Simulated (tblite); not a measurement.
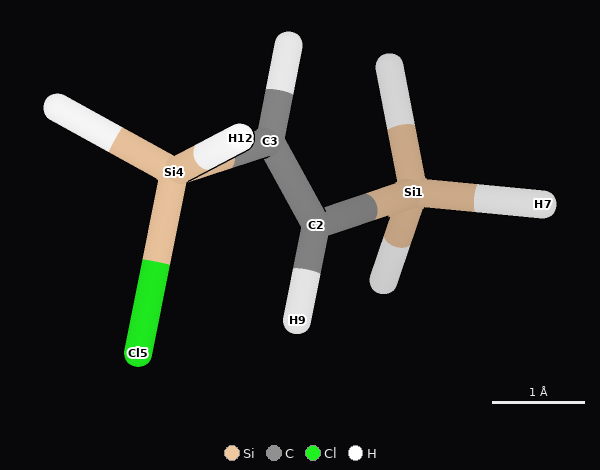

**Figure 1.** The structure as given in the input (stick view, seen at a tilt; atoms are numbered from 1 in the order of the input). Bond lengths as drawn: Cl–Si 2.02 Å, C–C 1.33 Å, C–H 1.08 Å, C–Si 1.88 Å and H–Si 1.46 to 1.47 Å.

## Molecular dynamics, with input and output: C2H7ClSi2 (part 1 of 2)

- system: C2H7ClSi2
- method: GFN2-xTB Langevin dynamics, gas phase (tblite 0.8.0)

It belongs to a series of runs on one base structure; here: constitutional isomer.

The input
```
{"job": {"kind": "md", "xc": "GFN2-xTB", "basis": "xTB", "temperature": 300, "steps": 2000, "every": 50}, "charge": 0, "multiplicity": 1}
Si    -2.338354    -0.167985    -0.036076
C     -0.485414    -0.209180    -0.373173
C      0.456890     0.235513     0.457549
Si     2.309520     0.223896     0.128252
Cl     2.667999    -0.732790    -1.614609
H     -2.561442    -0.121134     1.410331
H     -2.909498     1.026290    -0.665826
H     -2.949633    -1.368916    -0.608357
H     -0.167563    -0.618810    -1.326078
H      0.144955     0.644555     1.412347
H      3.011599    -0.499813     1.186836
H      2.822141     1.587687     0.002776
```

The first line tells a small driver script what to run in tblite; the rest is the geometry in Å.

Run as:
```bash
OMP_NUM_THREADS=1 python <driver script> task.json out
```

What the program printed
```
t/fs     T/K      E/eV
    0.0   261.5   -431.65517
   25.0   236.5   -431.41025
   50.0   347.9   -431.38459
   75.0   275.0   -431.17779
  100.0   245.5   -431.13276
  125.0   402.4   -431.27634
  150.0   281.5   -431.00148
  175.0   408.0   -430.90075
  200.0   413.1   -430.96591
  225.0   563.3   -431.12272
  250.0   383.6   -430.97141
  275.0   397.7   -431.02504
  300.0   528.8   -430.89379
  325.0   514.4   -430.56144
  350.0   669.9   -430.69961
  375.0   550.1   -430.55682
  400.0   663.2   -430.58860
  425.0   653.7   -430.40615
  450.0   805.4   -430.54147
  475.0   828.0   -430.92673
  500.0   378.2   -430.61684
  525.0   531.1   -430.96121
  550.0   614.1   -430.83518
  575.0   446.9   -430.77332
  600.0   574.4   -430.91629
  625.0   448.1   -430.84033
  650.0   717.2   -431.05708
  675.0   469.3   -430.78614
  700.0   354.7   -430.98107
  725.0   442.0   -431.23635
  750.0   352.5   -431.37218
  775.0   267.5   -431.24590
  800.0   293.0   -431.13857
  825.0   335.0   -431.34310
  850.0   338.7   -431.25261
  875.0   466.3   -431.22083
  900.0   491.7   -431.22175
  925.0   532.5   -431.03316
  950.0   497.5   -430.92889
  975.0   250.6   -430.67220
 1000.0   412.3   -431.21149
```

Trajectory as extended XYZ (Å, eV, eV/Å), 41 frames, from step=0 to step=40
```
12
Properties=species:S:1:pos:R:3:forces:R:3 step=0 time_fs=0.0 energy=-431.65517 temperature=261.5
Si   -2.3384   -0.1680   -0.0361    0.0011   0.0011   0.0016
C    -0.4854   -0.2092   -0.3732   -0.0013  -0.0015  -0.0018
C     0.4569    0.2355    0.4575    0.0018  -0.0012   0.0052
Si    2.3095    0.2239    0.1283   -0.0032  -0.0065  -0.0036
Cl    2.6680   -0.7328   -1.6146   -0.0050   0.0078   0.0016
H    -2.5614   -0.1211    1.4103   -0.0058   0.0074  -0.0013
H    -2.9095    1.0263   -0.6658   -0.0013  -0.0030  -0.0027
H    -2.9496   -1.3689   -0.6084    0.0011  -0.0039   0.0068
H    -0.1676   -0.6188   -1.3261    0.0020   0.0043  -0.0056
H     0.1450    0.6446    1.4123    0.0016  -0.0043  -0.0076
H     3.0116   -0.4998    1.1868    0.0064  -0.0042   0.0062
H     2.8221    1.5877    0.0028    0.0026   0.0040   0.0012
12
Properties=species:S:1:pos:R:3:forces:R:3 step=1 time_fs=25.0 energy=-431.41025 temperature=236.5
Si   -2.3240   -0.1710   -0.0302   -0.0613  -1.0302  -0.2203
C    -0.5078   -0.1554   -0.4481    1.7300  -0.9447  -0.4073
C     0.4289    0.3139    0.4106   -1.1044  -0.4874  -0.4267
Si    2.2682    0.1991    0.1525    0.4294  -0.8529   0.0190
Cl    2.7080   -0.7346   -1.5948   -0.1257  -0.0962  -0.0445
H    -2.4570   -0.0181    1.3993   -0.1057   0.2111   0.3830
H    -3.0795    0.7700   -0.8016   -0.2872   0.4908  -0.2642
H    -2.7694   -1.5412   -0.3713   -0.0331   0.1957   0.0338
H    -0.1255   -0.7879   -1.3465   -0.6893   1.3919   1.2928
H     0.0648    0.7341    1.3528    0.1820   0.1364  -0.3776
H     2.9122   -0.6613    1.1803   -0.1828   0.3792  -0.1688
H     2.8606    1.4849   -0.0650    0.2481   0.6063   0.1807
12
Properties=species:S:1:pos:R:3:forces:R:3 step=2 time_fs=50.0 energy=-431.38459 temperature=347.9
Si   -2.3661   -0.3067   -0.0528   -0.2405  -0.1936  -1.3891
C    -0.5516   -0.0790   -0.4233    1.8347  -0.2787  -0.6887
C     0.4328    0.3912    0.3724   -1.2147   0.1664   0.6093
Si    2.2729    0.1906    0.1621    0.6289   0.4563   0.0818
Cl    2.7509   -0.6696   -1.5735    0.0085  -0.1333  -0.5633
H    -2.5119    0.0745    1.3129   -0.3381   0.2011   0.7000
H    -2.9935    0.5552   -1.1056   -0.0441  -0.2220   0.5220
H    -2.8038   -1.7138   -0.3401    0.2187   0.5305   0.2310
H    -0.1853   -0.4613   -1.4256   -0.5135   0.3081   1.0754
H     0.1599    0.8297    1.3697    0.0360  -0.4796  -0.8987
H     2.6881   -0.8440    1.1158    0.0600   0.2208   0.1945
H     3.0658    1.4694    0.2025   -0.4357  -0.5762   0.1257
12
Properties=species:S:1:pos:R:3:forces:R:3 step=3 time_fs=75.0 energy=-431.17779 temperature=275.0
Si   -2.3662   -0.4281   -0.1211   -0.3705   1.7755   0.4818
C    -0.4892   -0.0348   -0.4573   -1.5518   0.5296   1.8552
C     0.4180    0.3738    0.4336    0.5856  -0.2633  -1.0713
Si    2.3130    0.2272    0.2259   -0.4272   0.5014  -0.4383
Cl    2.7150   -0.6019   -1.5936   -0.0715   0.2408   0.2062
H    -3.0052   -0.1167    1.2051    0.7460  -0.0880  -0.1919
H    -3.4835    0.2030   -0.9108    0.8165  -0.2043  -0.1946
H    -2.3576   -1.8278   -0.2641   -0.0651  -1.3237  -0.2278
H    -0.2007   -0.3202   -1.4094    0.7281  -0.6783  -1.5932
H     0.0844    0.7866    1.3458   -0.2845   0.1164   0.9614
H     2.8919   -0.6678    1.1803    0.1079  -0.5533   0.4922
H     3.0291    1.4960    0.4559   -0.2137  -0.0527  -0.2798
12
Properties=species:S:1:pos:R:3:forces:R:3 step=4 time_fs=100.0 energy=-431.13276 temperature=245.5
Si   -2.3288   -0.4929   -0.1642    1.0380  -0.3535   1.0901
C    -0.4997   -0.0752   -0.4227   -1.7506  -1.1733  -2.3645
C     0.3856    0.2456    0.4642    2.9735  -0.2202  -1.7239
Si    2.2824    0.2402    0.2285   -1.0183  -0.1171   0.2613
Cl    2.7070   -0.4946   -1.5736    0.1492  -0.1967  -0.2872
H    -2.3591    0.1100    1.2023   -0.7625  -0.2132  -0.3900
H    -2.9805   -0.0429   -1.3580   -0.5621   0.3649  -0.2644
H    -2.4880   -1.9895   -0.1261    0.0135   0.6184   0.0953
H    -0.2191   -0.3232   -1.4506    0.4524   0.0641   0.2264
H     0.0776    0.5108    1.3777   -1.0953   0.7854   3.3321
H     2.7748   -0.6038    1.3126    0.2205  -0.0092  -0.0600
H     2.7325    1.6030    0.2670    0.3416   0.4505   0.0849
12
Properties=species:S:1:pos:R:3:forces:R:3 step=5 time_fs=125.0 energy=-431.27634 temperature=402.4
Si   -2.3000   -0.5466   -0.1981    0.8225  -0.2354  -1.4895
C    -0.4052   -0.2981   -0.4880   -1.7124   0.4695  -0.3384
C     0.3616    0.0980    0.5208    0.1563   0.5023   0.1188
Si    2.2010    0.3345    0.2817    1.0736  -0.1677  -0.1172
Cl    2.7328   -0.4024   -1.5764   -0.2090   0.2315   0.4086
H    -3.0058    0.0893    0.8531   -0.0820   0.2922   1.2107
H    -3.0586    0.0850   -1.2970    0.2472  -0.2749  -0.2474
H    -2.3244   -2.0046   -0.1826   -0.3315  -0.1137   0.0822
H    -0.0703   -0.3839   -1.5433    0.1205  -0.1809   1.0347
H    -0.1120    0.3428    1.4918    0.4464  -0.4003  -0.6068
H     2.9424   -0.5538    1.2107   -0.1711   0.2637  -0.1006
H     2.7765    1.7071    0.3163   -0.3604  -0.3865   0.0449
12
Properties=species:S:1:pos:R:3:forces:R:3 step=6 time_fs=150.0 energy=-431.00148 temperature=281.5
Si   -2.3102   -0.6177   -0.3060    0.0328   0.2461   0.8860
C    -0.4811   -0.3302   -0.4801    2.1729  -0.5012   0.9035
C     0.4296   -0.0383    0.4989   -2.3892   0.4102   0.6951
Si    2.2191    0.3690    0.3095    1.0898  -1.7308   0.6691
Cl    2.7158   -0.3142   -1.5176    0.2329  -0.0219  -0.0714
H    -2.2869    0.0473    1.0603   -0.8576  -0.2994  -0.6125
H    -2.7950   -0.0175   -1.5572   -0.3072   0.0959   0.2464
H    -2.8397   -2.0093   -0.2486    0.2590   0.4082   0.0409
H    -0.0575   -0.6056   -1.4455    0.0955   0.2379   0.0646
H     0.0513    0.2368    1.5667    0.2736  -0.6159  -1.8132
H     3.1443   -0.2189    1.4292   -0.8008   0.2255  -0.9599
H     2.4492    1.7446    0.4049    0.1983   1.5456  -0.0486
12
Properties=species:S:1:pos:R:3:forces:R:3 step=7 time_fs=175.0 energy=-430.90075 temperature=408.0
Si   -2.2904   -0.6167   -0.3476   -0.0007   0.0283   0.7571
C    -0.3514   -0.5428   -0.4698   -1.0248   1.6682   3.5868
C     0.4036   -0.0363    0.5679   -1.3136  -1.1908  -0.8760
Si    2.2172    0.3782    0.3312   -0.9996   2.0867  -1.2425
Cl    2.6956   -0.2469   -1.5031    0.2075  -0.2220  -0.7164
H    -3.2119    0.1697    0.6216    1.0995  -0.5460  -0.1056
H    -2.8692   -0.0190   -1.5065    0.0273   0.2251  -1.0337
H    -2.7182   -2.0093   -0.2519    0.0978  -0.1006   0.0773
H     0.0941   -0.5401   -1.4025    0.6183  -0.2194  -1.6477
H    -0.0262   -0.0356    1.5889    0.1874   0.2254  -0.7678
H     2.9787   -0.4458    1.1325    1.2592  -0.9116   1.4806
H     2.4654    1.8903    0.1768   -0.1584  -1.0434   0.4878
12
Properties=species:S:1:pos:R:3:forces:R:3 step=8 time_fs=200.0 energy=-430.96591 temperature=413.1
Si   -2.2781   -0.5991   -0.4358    0.4481  -0.9753  -2.0036
C    -0.4192   -0.5057   -0.3705   -0.0646  -1.7207  -3.0086
C     0.3504   -0.0788    0.5826    3.0459  -0.1864  -1.9453
Si    2.1820    0.3253    0.3798    1.0522  -0.9230   0.8712
Cl    2.7249   -0.2069   -1.5227   -0.0481   0.2650   0.5305
H    -2.6151    0.0966    0.7156   -0.9441   1.0629   1.3751
H    -2.6181   -0.1406   -1.8421   -0.0564  -0.0884   0.9060
H    -2.5851   -2.0260   -0.3202   -0.2231  -0.0211  -0.0112
H     0.0756   -0.9555   -1.3020   -0.5210   0.6953   1.1596
H    -0.0426    0.3420    1.3872   -1.8114   1.5198   3.4786
H     3.0899   -0.4455    1.4142   -0.7758   0.4703  -0.9652
H     2.4356    1.7227    0.7743   -0.1016  -0.0983  -0.3870
12
Properties=species:S:1:pos:R:3:forces:R:3 step=9 time_fs=225.0 energy=-431.12272 temperature=563.3
Si   -2.2660   -0.5827   -0.5236   -1.8221  -0.1671   0.9946
C    -0.3979   -0.6082   -0.3301   -0.5121  -0.8604  -3.3642
C     0.3148   -0.0282    0.5990    1.8509  -0.0633   0.3735
Si    2.2104    0.2541    0.4159   -0.5256  -0.5134   0.1583
Cl    2.7279   -0.1492   -1.4839    0.0537  -0.2305  -0.2829
H    -2.8665    0.3395    0.5759    0.5303  -0.7182  -0.7167
H    -2.7218   -0.0215   -1.7954    0.3269   0.1520  -0.1171
H    -3.1214   -1.8766   -0.5050    0.9441   0.7257   0.1904
H     0.0797   -0.9148   -1.3695   -0.4680   0.5519   2.0606
H    -0.1521    0.1957    1.5300   -0.2367   0.3750   0.4627
H     3.0233   -0.6446    1.2718   -0.2687   0.3624  -0.1354
H     2.4592    1.6733    0.4537    0.1273   0.3858   0.3764
12
Properties=species:S:1:pos:R:3:forces:R:3 step=10 time_fs=250.0 energy=-430.97141 temperature=383.6
Si   -2.2714   -0.5180   -0.5457    0.7169   2.4393   0.3887
C    -0.3747   -0.5244   -0.4536    0.9044  -0.2685   1.0093
C     0.3894   -0.1149    0.6122   -3.6708   0.7150  -1.2056
Si    2.1637    0.1650    0.4601    2.6725   0.7574   0.6892
Cl    2.7121   -0.1271   -1.4812    0.0061   0.0696   0.3251
H    -2.9515    0.3420    0.5624    0.5627  -0.6046  -0.9132
H    -2.3562    0.1603   -1.8670   -0.4578  -0.3315   0.2902
H    -2.6128   -1.8458   -0.2979   -0.6839  -1.5812   0.0057
H     0.1293   -1.0124   -1.3292   -0.3205   0.5937   0.8572
H    -0.2125    0.4105    1.4121    0.8738  -0.7897  -0.6620
H     2.7925   -0.8271    1.3526    0.1498   0.0106  -0.2160
H     2.7963    1.5201    0.9460   -0.7532  -1.0101  -0.5688
12
Properties=species:S:1:pos:R:3:forces:R:3 step=11 time_fs=275.0 energy=-431.02504 temperature=397.7
Si   -2.2759   -0.4234   -0.5690   -0.6863  -1.3938  -0.9966
C    -0.4052   -0.4814   -0.4658    0.1836   1.3260   0.9488
C     0.3313   -0.1006    0.6237   -0.3883  -1.4539  -1.7706
Si    2.2521    0.0516    0.5049   -0.2195  -0.7486   0.1656
Cl    2.6959   -0.1192   -1.4792   -0.0165   0.0369   0.1205
H    -2.6738    0.1996    0.6301   -0.5409   0.6093   0.9771
H    -2.8861    0.1278   -1.7972    0.4373   0.4299   0.1870
H    -2.9402   -1.7600   -0.7228    0.4532   0.1774   0.3818
H    -0.0282   -0.4369   -1.4597    0.9653  -0.2878  -0.4301
H    -0.2789   -0.1633    1.5106    0.5416   0.3501   0.5463
H     3.1498   -1.0765    1.1170   -0.9256   1.0507  -0.3032
H     2.5423    1.4392    0.8581    0.1960  -0.0962   0.1733
12
Properties=species:S:1:pos:R:3:forces:R:3 step=12 time_fs=300.0 energy=-430.89379 temperature=528.8
Si   -2.3310   -0.3597   -0.5776    0.7405   0.6375   0.9212
C    -0.4065   -0.2097   -0.4643   -0.4158  -1.1932  -0.6136
C     0.4547   -0.3264    0.5596   -0.7947   0.5456  -1.6012
Si    2.2804   -0.0440    0.5035   -1.2888   1.9210  -2.2355
Cl    2.6593   -0.1284   -1.4699    0.3597  -0.1020  -0.1526
H    -2.8986    0.1678    0.6931    0.0271  -0.4909  -0.1002
H    -2.6313    0.8551   -1.4125   -0.0633  -0.8551  -0.2114
H    -2.6423   -1.8349   -0.7704    0.0309   1.0294  -0.1438
H    -0.0391   -0.3175   -1.4982    0.3461   0.4476   0.4776
H     0.0302   -0.3198    1.5055   -0.7312  -0.0432   1.6938
H     2.9895   -0.8377    1.3197    1.8715  -2.5343   1.9442
H     2.7018    1.2637    0.9518   -0.0819   0.6376   0.0216
12
Properties=species:S:1:pos:R:3:forces:R:3 step=13 time_fs=325.0 energy=-430.56144 temperature=514.4
Si   -2.3212   -0.2525   -0.5281    0.4103  -1.4082   0.2438
C    -0.4204   -0.1259   -0.4381   -1.5850   1.5118  -0.3295
C     0.3625   -0.4060    0.5698    1.8610  -1.7428   1.9559
Si    2.2754   -0.1195    0.4967    0.3534  -0.9930   0.3902
Cl    2.6928   -0.1126   -1.4979    0.0885   0.1918   0.1651
H    -3.1863   -0.4655    0.6530    0.3658   0.7582  -0.0410
H    -2.7090    0.4374   -1.7135   -0.3711   1.0804  -0.2647
H    -2.5077   -1.5677   -1.0786   -0.0003  -0.9967  -0.2778
H    -0.0258    0.5521   -1.2002    0.0598  -0.3625  -0.0131
H     0.0662   -1.1145    1.4216   -0.0286   1.2345  -1.1723
H     3.0651   -1.5596    0.9581   -0.8878   1.7822  -0.2788
H     2.7318    1.2050    1.1229   -0.2660  -1.0557  -0.3777
12
Properties=species:S:1:pos:R:3:forces:R:3 step=14 time_fs=350.0 energy=-430.69961 temperature=669.9
Si   -2.2798   -0.2648   -0.5490    0.0806   1.2993  -0.0753
C    -0.4629    0.1903   -0.2041   -0.1696  -2.1192   0.0642
C     0.2980   -0.6040    0.5914    0.7434   1.2050  -0.0412
Si    2.1844   -0.3039    0.4312   -2.5450   3.3324  -1.5259
Cl    2.7688   -0.0323   -1.5344   -0.2808  -0.0747   0.5877
H    -2.7408    0.1361    0.7671   -0.5515  -0.6692   0.5242
H    -2.9387    0.8686   -1.2764    0.2903  -0.5385  -0.2352
H    -2.4331   -1.5615   -1.2661    0.0238   0.4641   0.4615
H     0.0527    0.7475   -0.9657    0.1211   0.2042  -0.0718
H    -0.0307   -1.1841    1.4780   -0.2413   0.3399  -1.0951
H     2.9493   -1.2528    0.9398    2.5545  -3.4670   1.6292
H     2.4908    0.9255    1.1893   -0.0256   0.0237  -0.2223
12
Properties=species:S:1:pos:R:3:forces:R:3 step=15 time_fs=375.0 energy=-430.55682 temperature=550.1
Si   -2.2940   -0.2011   -0.5306   -0.6872  -0.9576  -0.6993
C    -0.4986    0.1904   -0.1486    0.7238  -0.1694   1.3243
C     0.3437   -0.6538    0.5075   -1.1482   2.3587  -1.9278
Si    2.1448   -0.4230    0.3745    1.6226  -1.9492   0.0252
Cl    2.8241    0.0762   -1.4829   -0.1217  -0.2746   0.2711
H    -3.2738   -0.7814    0.4679    0.4632   0.8596  -0.1316
H    -2.9403    0.8987   -1.4300    0.5784  -0.9637   0.8250
H    -1.9843   -1.5740   -1.1347   -0.3114   0.7592  -0.2500
H    -0.0312    1.1397   -0.4252   -0.3585  -0.2610  -0.3552
H     0.0361   -1.5315    0.9265   -1.2098  -2.0206   0.7788
H     2.6570   -1.9141    0.9000   -0.2078   1.7496  -0.6498
H     2.3850    0.7367    1.1381    0.6566   0.8690   0.7893
12
Properties=species:S:1:pos:R:3:forces:R:3 step=16 time_fs=400.0 energy=-430.58860 temperature=663.2
Si   -2.3756   -0.2508   -0.5529   -0.5169   1.8084  -0.4191
C    -0.6335    0.1944   -0.0717    1.9322  -1.2667   0.0097
C     0.2867   -0.7298    0.2553    1.1347  -0.0531   0.1447
Si    2.2219   -0.4978    0.4168    0.4978   0.6240  -0.0944
Cl    2.8803    0.1742   -1.4081   -0.1994   0.1437  -0.0316
H    -3.3101   -0.3380    0.5668    0.1654  -0.2831  -0.0655
H    -2.4414    1.0483   -1.2346   -0.7282   0.5735   0.0468
H    -2.7060   -0.9302   -1.7748    0.0654  -1.1786  -0.0568
H    -0.2028    1.1556   -0.3595   -0.5489  -0.0009   0.4451
H     0.0353   -1.7940    0.3504   -0.2859   0.4549   0.2326
H     2.9436   -1.7913    0.3956   -0.4016   0.1413   0.3821
H     3.0158    0.5099    1.3467   -1.1146  -0.9635  -0.5936
12
Properties=species:S:1:pos:R:3:forces:R:3 step=17 time_fs=425.0 energy=-430.40615 temperature=653.7
Si   -2.4545   -0.1474   -0.5850    1.1727  -2.5782   1.4851
C    -0.5467   -0.0335   -0.0704   -1.6898   1.4109  -0.7509
C     0.3907   -0.9138    0.1580    1.3537  -2.3236  -1.2978
Si    2.2575   -0.5484    0.3403   -0.8039  -3.3387  -0.6630
Cl    2.8776    0.3183   -1.3352    0.3076  -0.0345  -0.2961
H    -2.9611   -0.3787    0.7813   -0.2082   0.3402   0.0876
H    -3.2334    0.9277   -1.1345    0.1475   0.2868  -0.4793
H    -2.6992   -1.6421   -1.0426    0.2789   1.4771  -0.2076
H    -0.2146    0.9840    0.1102   -0.2924   0.3218   0.0858
H     0.2682   -1.9861   -0.1480   -0.5036   0.8233   0.5554
H     2.8261   -1.9459    0.9371   -0.2783   1.3347  -1.0056
H     2.3332    0.2680    1.4088    0.5159   2.2803   2.4864
12
Properties=species:S:1:pos:R:3:forces:R:3 step=18 time_fs=450.0 energy=-430.54147 temperature=805.4
Si   -2.4323   -0.2416   -0.4171    0.3340   0.5447  -1.9223
C    -0.5504   -0.0949   -0.1979   -1.1570   2.4546   0.4458
C     0.3761   -1.0153   -0.2392    1.3699  -1.2109   1.4625
Si    2.1617   -0.6002    0.3703    0.0069   1.9552  -0.8347
Cl    2.9268    0.4638   -1.2651   -0.2112   0.1952   0.1122
H    -3.2182    0.2392    0.7501    0.3247  -0.3002  -0.4734
H    -2.6315    0.5056   -1.7798   -0.0663   0.0814   1.2504
H    -2.6213   -1.5180   -1.1047   -0.2500  -0.5076   0.6883
H    -0.2300    0.9776   -0.0172   -0.2318  -1.1515  -0.2179
H     0.0594   -2.0617   -0.2856    0.2151   0.2530  -0.3044
H     3.1778   -1.5967    0.1579    0.0047  -0.6757   0.7287
H     2.3200    0.5947    1.4808   -0.3389  -1.6382  -0.9353
12
Properties=species:S:1:pos:R:3:forces:R:3 step=19 time_fs=475.0 energy=-430.92673 temperature=828.0
Si   -2.3971   -0.3039   -0.3823    0.2402  -0.0749   0.6284
C    -0.5505   -0.0811   -0.2695    0.7864   0.3560   0.9712
C     0.4269   -1.0179   -0.3464   -2.1193   2.1641  -0.0444
Si    2.1007   -0.6700    0.2365    1.6199   0.7412   0.7403
Cl    2.9558    0.5813   -1.1718   -0.1112  -0.4615   0.5692
H    -2.6800    0.5433    0.7576   -0.4571  -0.0665   0.7482
H    -2.9287    0.5464   -1.3722   -0.5041   0.3611  -1.3051
H    -2.9110   -1.6543   -0.2651   -0.0061  -0.1183  -0.1325
H    -0.3986    0.9381    0.2450    0.5126  -1.5038  -0.9277
H     0.1503   -1.9170   -0.7778   -0.3726  -1.6143  -0.6803
H     2.8850   -1.8390    0.6217    0.1682  -0.0902  -0.3957
H     1.8606   -0.0387    1.5483    0.2432   0.3071  -0.1715
```

The tblite run behind this (12 atoms in its input) took 38 s on one thread (processor not recorded).
